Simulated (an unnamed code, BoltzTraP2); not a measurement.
# Strain and the band edges of LuAlAs2 (invented, CuAu-ordered zincblende type)

Aim: how do the band edges of LuAlAs2 (invented, CuAu-ordered zincblende type) move and split under small strains? The cell was relaxed beforehand at this level; its volume lies 19.8 % under that of the starting entry.

Method: DFT LDA, scalar-relativistic, plane waves, PAW, in the unnamed code.

### Step 1. Starting point

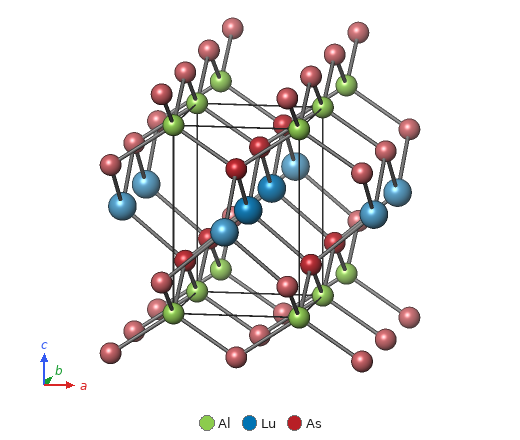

Start, viewed slightly off an axis; aluminium green, lutetium blue, arsenic red. 1×2×1 cells are drawn. Some periodic images of atoms are drawn too.

### Step 2. Tight relaxation

The runs that follow take small differences, which need a base closer to rest than an ordinary relaxation gives.

File input.yaml:

```yaml
crystal:
  lattice:
    - [4.1113566891, 0.0, 0.0]
    - [0.0, 4.1113566891, 0.0]
    - [0.0, 0.0, 6.1445980501]
  atoms:
    - { symbol: Al, position: [0.0, 0.0, 0.0] }
    - { symbol: Lu, position: [0.5, 0.5, 0.5] }
    - { symbol: As, position: [0.0, 0.5, 0.2222631635] }
    - { symbol: As, position: [0.5, 0.0, 0.7777368365] }
kpoints:
  mp_grid: { grid: [8, 8, 6] }
hamiltonian:
  xc: lda
scf:
  occupations: { method: fixed }
output:
  forces: true
  stress: true
  eigenvalues: true
relax:
  adjacent_minimum: "off"
  f_tol: 0.001
  max_steps: 60
  cell: { stress_tol: 0.01 }
```

Started as:

```sh
dft run input.yaml --threads 2 --pin off --max-ram 5120MiB --backend cpu --events-out ev --progress --plain --runs-dir out
```

Numbers of over 12 decimals in the logs are rounded to 6 here.

The program printed:

```text
Engine: dft, aarch64-unknown-linux-gnu
Pseudopotentials: kind: paw
Pseudopotential: Al, paw, valence charge 3, recommended cutoff 420 eV (normal), Al.paw
Pseudopotential: Lu, paw, valence charge 25, recommended cutoff 420 eV (normal), Lu.paw
Pseudopotential: As, paw, valence charge 15, recommended cutoff 420 eV (normal), As.paw
Functional definition: SPW92
  exchange = slater_x
[...]
F+E_penalty+E_count = -24555.45590027 eV   max|allowed force component| = 1.499e-5 eV/Å   (the final SCF, on the basis selected at the relaxed cell)
  cell:  # Å, volume = 103.8753 Å³
    - [4.111565, 0, 0]
    - [0, 4.111565, 0]
    - [0, 0, 6.144661]
  atoms:
    - { symbol: Al, position: [0, 0, 0] }
    - { symbol: Lu, position: [0.5, 0.5, 0.500000] }
    - { symbol: As, position: [0, 0.5, 0.222229] }
    - { symbol: As, position: [0.5, 0, 0.777771] }
[key lines of the parts left out:]
SCF converged after 10 iterations
Free energy (F): -24555.455900 eV
Fermi energy:    7.692008 eV
P = ⅓ Tr σ = 0.0000 GPa (0.000 kbar)
```

Elapsed: 52 s, on 2 threads of Arm Neoverse V2, shared host; peak memory 0.47 GiB.

Little changed from the start: no atom moved by 0.005 Å and no cell edge by 0.1 %.

This step gave:

- free energy: -24555.4559 eV
- pressure: 1.84e-5 GPa
- energy per atom: -6138.8640 eV
- volume per atom: 25.97 Å³
- VBM k: 0, 0, -0.5
- CBM k: -0.5, -0.5, 0
- gap on the ground-state mesh: 0.6697 eV
- direct gap on the ground-state mesh: 0.9179 eV

### Step 3. Curvature at the band edges

The curvature is taken from levels at small steps around each extremum, in 13 directions and at two step lengths.

File input.yaml:

```yaml
crystal:
  lattice:
    - [4.1115649413, 0.0, 0.0]
    - [0.0, 4.1115649413, 0.0]
    - [0.0, 0.0, 6.1446608562]
  atoms:
    - { symbol: Al, position: [0.0, 0.0, 0.0] }
    - { symbol: Lu, position: [0.5, 0.5, 0.5] }
    - { symbol: As, position: [0.0, 0.5, 0.2222290139] }
    - { symbol: As, position: [0.5, 0.0, 0.7777709861] }
kpoints:
  mp_grid: { grid: [8, 8, 6] }
hamiltonian:
  xc: lda
scf:
  occupations: { method: gaussian, width: 0.01 }
  n_extra_bands: 10
output:
  eigenvalues: true
  eigenstates:
    kpoints:
      - [-0.5, -0.5, 0.0]
      - [-0.494764993, -0.5, 0.0]
      - [-0.5, -0.494764993, 0.0]
      - [-0.5, -0.5, 0.007823625]
      - [-0.496298291, -0.496298291, 0.0]
      - [-0.496298291, -0.503701709, 0.0]
      - [-0.496298291, -0.5, 0.005532138]
      - [-0.496298291, -0.5, -0.005532138]
      [... 257 more points cut here ...]
checkpoint:
  read: start.run
  write: ck
  compress: false
  write_wavefunctions: false
  write_every: 100000
```

The program printed:

```text
[...]
Crystal: 4 atoms, lattice volume = 103.875 Å³
Basis set: ecut = 420 eV, 2053 PW (Γ)
Bands: 39, of which v1, the nominal top of the filled ones, is band 29 counted from 1 (28 counted from 0)
Symmetry: 8 space group operations
[...]
k-points: 60 of 384 (time reversal used)
[...]
--- Band table (eV; the first three rows and the last of 60) ---
  k-point 0: bands = [... 25 lower, 6.2696, 6.7857, 7.1121, 7.1121, 8.5612, 8.8400, 10.7553, 11.6365, ... 6 higher]
  k-point 1: bands = [... 25 lower, 6.1616, 6.4316, 7.2785, 7.2785, 8.7468, 9.1306, 11.0109, 11.6436, ... 6 higher]
  k-point 2: bands = [... 25 lower, 6.0072, 6.0072, 7.5603, 7.5603, 9.3074, 9.6777, 11.0445, 11.5754, ... 6 higher]
  k-point 59: bands = [... 25 lower, 5.6924, 5.9577, 5.9802, 5.9802, 9.6174, 9.6174, 10.4745, 12.0079, ... 6 higher]
[key lines of the parts left out:]
SCF converged after 3 iterations
Free energy (F): -24555.455900 eV
Fermi energy:    8.026912 eV
```

The job ended after 49 s (2 threads; peak memory 0.71 GiB; 97 s of CPU time).

Numbers from this step:

| Property | Result |
| --- | --- |
| gap | 0.6697 eV |
| least direct gap at the extrema | 0.9179 eV |

Principal masses from central differences at 0.008 and 0.03 1/Å; none where several bands meet, where no mass tensor could be fitted or where the gap at the point is too small for a parabola. Band extrema:

```csv
band,point,k1,k2,k3,valleys in the zone,degeneracy,E - E_VBM (eV),direct gap there (eV),m1 (m_e),m2 (m_e),m3 (m_e),DOS mass of one valley (m_e),conductivity mass (m_e),non-parabolicity (1/eV)
conduction,M,-0.5,-0.5,0,1,1,0.6697,0.9179,0.216,0.691,0.691,0.469,0.399,-
conduction,Γ,0,0,0,1,1,0.8691,1.449,0.163,0.163,0.658,0.259,0.217,-
conduction,"(0,0.38,-0.5)",0,0.3819,-0.5,4,1,1.568,1.89,0.2,0.404,0.997,0.432,0.354,-
valence,Z,0,0,-0.5,1,2,0,2.155,-,-,-,-,-,-
valence,M,-0.5,-0.5,0,1,1,-0.2482,0.9179,0.362,5.39,5.39,2.19,0.958,-
```

The refined gap is 0.670 eV, within a few meV of the value on the ground-state mesh. Spin–orbit coupling is left out, and with these heavy atoms it can move the edges and change the masses.

### Step 4. Strained cell: uniform, +0.5 %

Uniform scaling of the cell gives the volume potentials and the stiffness against it.

The cell differs from the one that the last finished run ended in (a 4.112 → 4.132 Å, b 4.112 → 4.132 Å, c 6.145 → 6.175 Å).

File input.yaml:

```yaml
crystal:
  lattice:
    - [4.132122766, 0.0, 0.0]
    - [0.0, 4.132122766, 0.0]
    - [0.0, 0.0, 6.1753841605]
  atoms:
    - { symbol: Al, position: [0.0, 0.0, 0.0] }
    - { symbol: Lu, position: [0.5, 0.5, 0.5] }
    - { symbol: As, position: [0.0, 0.5, 0.2222290139] }
    - { symbol: As, position: [0.5, 0.0, 0.7777709861] }
kpoints:
  mp_grid: { grid: [6, 6, 4] }
hamiltonian:
  xc: lda
scf:
  occupations: { method: gaussian, width: 0.01 }
  n_extra_bands: 8
output:
  forces: true
  stress: true
  eigenvalues: true
  eigenstates: { kpoints: [[0.5, 0.5, 0.0], [0.0, 0.0, 0.0], [0.0, 0.0, 0.5]] }
  write_potential: true
  volumetric_format: npy
relax:
  adjacent_minimum: "off"
  f_tol: 0.002
  max_steps: 30
```

The program printed:

```text
[...]
k-point 29: bands = [... 25 lower, 5.5262, 5.8159, 5.8248, 5.8248, 9.4481, 9.4481, 10.2868, 11.7900, ... 4 higher]
--- Relaxed structure (3 steps of the walk, 3 accepted, 0 SCFs on fresh bases) ---
  F+E_penalty+E_count = -24555.44608709 eV   max|allowed force component| = 3.896e-5 eV/Å
  atoms:
    - { symbol: Al, position: [0, 0.0, 0.0] }
    - { symbol: Lu, position: [0.5, 0.5, 0.5] }
    - { symbol: As, position: [0, 0.5, 0.222561] }
    - { symbol: As, position: [0.5, 0.0, 0.777439] }
[key lines of the parts left out:]
SCF converged after 4 iterations
Free energy (F): -24555.446087 eV
Fermi energy:    7.851642 eV
P = ⅓ Tr σ = -0.9341 GPa (-9.341 kbar)
```

Wall time 19 s (2 threads); peak memory 0.4 GiB.

Hardly anything moved in the relaxation; the energy changed by under 0.2 meV an atom.

From the run's Fermi level; bands 1 to 29 are filled. Levels at the listed points:

```csv
k1,k2,k3,band 27 (eV),band 28 (eV),band 29 (eV),band 30 (eV),band 31 (eV),band 32 (eV)
0.5,0.5,0,-2.006,-2.006,-0.594,0.3414,1.351,1.351
0,0,0,-1.228,-0.905,-0.905,0.4953,0.8366,2.679
0,0,0.5,-2.049,-0.3415,-0.3415,1.828,2.184,2.588
```

The pressure is -0.93 GPa.

### Step 5. Strained cell: uniform, -0.5 %

The opposite sign, so that central differences cancel the even orders.

The cell differs from the one that the last finished run ended in (a 4.132 → 4.091 Å, b 4.132 → 4.091 Å, c 6.175 → 6.114 Å).

Edit input.yaml of step 4 so:

```diff
@@ -2,5 +2,5 @@
   lattice:
-    - [4.132122766, 0.0, 0.0]
-    - [0.0, 4.132122766, 0.0]
-    - [0.0, 0.0, 6.1753841605]
+    - [4.0910071166, 0.0, 0.0]
+    - [0.0, 4.0910071166, 0.0]
+    - [0.0, 0.0, 6.1139375519]
   atoms:
```

The program printed:

```text
[...]
Crystal: 4 atoms, lattice volume = 102.325 Å³
Basis set: ecut = 420 eV, 1981 PW (Γ)
Bands: 37, of which v1, the nominal top of the filled ones, is band 29 counted from 1 (28 counted from 0)
Symmetry: 8 space group operations
[...]
k-points: 30 of 144 (time reversal used)
[...]
k-point 29: bands = [... 25 lower, 5.8641, 6.1041, 6.1405, 6.1405, 9.7902, 9.7902, 10.6664, 12.2306, ... 4 higher]
--- Relaxed structure (3 steps of the walk, 3 accepted, 0 SCFs on fresh bases) ---
  F+E_penalty+E_count = -24555.44583638 eV   max|allowed force component| = 1.379e-5 eV/Å
  atoms:
    - { symbol: Al, position: [0, 0, 0] }
    - { symbol: Lu, position: [0.5, 0.5, 0.500000] }
    - { symbol: As, position: [0, 0.5, 0.221895] }
    - { symbol: As, position: [0.5, 0, 0.778105] }
[key lines of the parts left out:]
SCF converged after 5 iterations
Free energy (F): -24555.445836 eV
Fermi energy:    8.207149 eV
P = ⅓ Tr σ = 1.0066 GPa (10.066 kbar)
```

Elapsed: 19 s, on 2 threads; peak memory 0.4 GiB; 38 s of CPU time.

Hardly anything moved in the relaxation; the energy changed by under 0.2 meV an atom.

From the run's Fermi level; bands 1 to 29 are filled. Levels at the listed points:

```csv
k1,k2,k3,band 27 (eV),band 28 (eV),band 29 (eV),band 30 (eV),band 31 (eV),band 32 (eV)
0.5,0.5,0,-2.059,-2.059,-0.5706,0.3264,1.35,1.35
0,0,0,-1.255,-0.9239,-0.9239,0.5714,0.7876,2.779
0,0,0.5,-2.112,-0.3265,-0.3265,1.81,2.259,2.64
```

The pressure is 1.01 GPa.

### Step 6. Strained cell: along x, +0.5 %

A stretch along x gives the potentials and stresses for that axis.

The cell differs from the one that the last finished run ended in (a 4.091 → 4.132 Å, b 4.091 → 4.112 Å, c 6.114 → 6.145 Å).

Edit input.yaml of step 5 so:

```diff
@@ -2,5 +2,5 @@
   lattice:
-    - [4.0910071166, 0.0, 0.0]
-    - [0.0, 4.0910071166, 0.0]
-    - [0.0, 0.0, 6.1139375519]
+    - [4.132122766, 0.0, 0.0]
+    - [0.0, 4.1115649413, 0.0]
+    - [0.0, 0.0, 6.1446608562]
   atoms:
```

The program printed:

```text
[...]
Crystal: 4 atoms, lattice volume = 104.395 Å³
Basis set: ecut = 420 eV, 2053 PW (Γ)
Bands: 37, of which v1, the nominal top of the filled ones, is band 29 counted from 1 (28 counted from 0)
Symmetry: 4 space group operations
[...]
k-points: 48 of 144 (time reversal used)
[...]
k-point 47: bands = [... 25 lower, 5.6388, 5.9086, 5.9254, 5.9346, 9.5604, 9.5744, 10.4272, 11.9204, ... 4 higher]
--- Relaxed structure (4 steps of the walk, 3 accepted, 0 SCFs on fresh bases) ---
  F+E_penalty+E_count = -24555.44996426 eV   max|allowed force component| = 1.195e-3 eV/Å
  atoms:
    - { symbol: Al, position: [0.0, 0.0, -0.00024343] }
    - { symbol: Lu, position: [0.5, 0.5, 0.499534] }
    - { symbol: As, position: [0.0, 0.5, 0.222687] }
    - { symbol: As, position: [0.5, 0.0, 0.778022] }
[key lines of the parts left out:]
SCF converged after 4 iterations
Free energy (F): -24555.449964 eV
Fermi energy:    7.978914 eV
P = ⅓ Tr σ = -0.3000 GPa (-3.000 kbar)
```

The job ended after 40 s (2 threads; peak memory 0.45 GiB; 79 s of CPU time).

No atom moved by 0.005 Å in the relaxation.

From the run's Fermi level; bands 1 to 29 are filled. Levels at the listed points:

```csv
k1,k2,k3,band 27 (eV),band 28 (eV),band 29 (eV),band 30 (eV),band 31 (eV),band 32 (eV)
0.5,0.5,0,-2.03,-2.029,-0.5936,0.3347,1.336,1.342
0,0,0,-1.242,-0.9443,-0.906,0.5088,0.8065,2.697
0,0,0.5,-2.066,-0.3709,-0.3347,1.811,2.214,2.591
```

### Step 7. Strained cell: along x, -0.5 %

The opposite sign, so that central differences cancel the even orders.

The cell differs from the one that the last finished run ended in (a 4.132 → 4.091 Å).

Edit input.yaml of step 6 so:

```diff
@@ -2,3 +2,3 @@
   lattice:
-    - [4.132122766, 0.0, 0.0]
+    - [4.0910071166, 0.0, 0.0]
     - [0.0, 4.1115649413, 0.0]
```

The program printed:

```text
[...]
Crystal: 4 atoms, lattice volume = 103.356 Å³
Basis set: ecut = 420 eV, 2041 PW (Γ)
Bands: 37, of which v1, the nominal top of the filled ones, is band 29 counted from 1 (28 counted from 0)
Symmetry: 4 space group operations
[...]
k-points: 48 of 144 (time reversal used)
[...]
k-point 47: bands = [... 25 lower, 5.7486, 6.0094, 6.0280, 6.0371, 9.6617, 9.6753, 10.5228, 12.0837, ... 4 higher]
--- Relaxed structure (4 steps of the walk, 3 accepted, 0 SCFs on fresh bases) ---
  F+E_penalty+E_count = -24555.44980146 eV   max|allowed force component| = 3.854e-4 eV/Å
  atoms:
    - { symbol: Al, position: [0.0, 0.0, 0.000274899] }
    - { symbol: Lu, position: [0.5, 0.5, 0.500469] }
    - { symbol: As, position: [0.0, 0.5, 0.221748] }
    - { symbol: As, position: [0.5, 0.0, 0.777509] }
[key lines of the parts left out:]
SCF converged after 5 iterations
Free energy (F): -24555.449801 eV
Fermi energy:    8.095703 eV
P = ⅓ Tr σ = 0.3151 GPa (3.151 kbar)
```

Run time: 39 s. Hardware: 2 threads; peak memory 0.44 GiB; 76 s of CPU time.

No atom moved by 0.005 Å in the relaxation.

From the run's Fermi level; bands 1 to 29 are filled. Levels at the listed points:

```csv
k1,k2,k3,band 27 (eV),band 28 (eV),band 29 (eV),band 30 (eV),band 31 (eV),band 32 (eV)
0.5,0.5,0,-2.054,-2.053,-0.5904,0.315,1.339,1.347
0,0,0,-1.259,-0.9415,-0.9019,0.5372,0.8019,2.741
0,0,0.5,-2.066,-0.3528,-0.315,1.807,2.212,2.605
```

[end of part 1 of 2]

[Launcher and loader lines and one remark on files are left out of these logs.]

[Logs are printed without paths, hosts, clocks, repeated set-up lines and the standing remarks that a program may print on its own settings, such as how far it seeks lower states.]

[Hosts, paths, dates, database ids (printed as entryN), source tags and the programs' standing remarks are cut or masked in the printed files.]
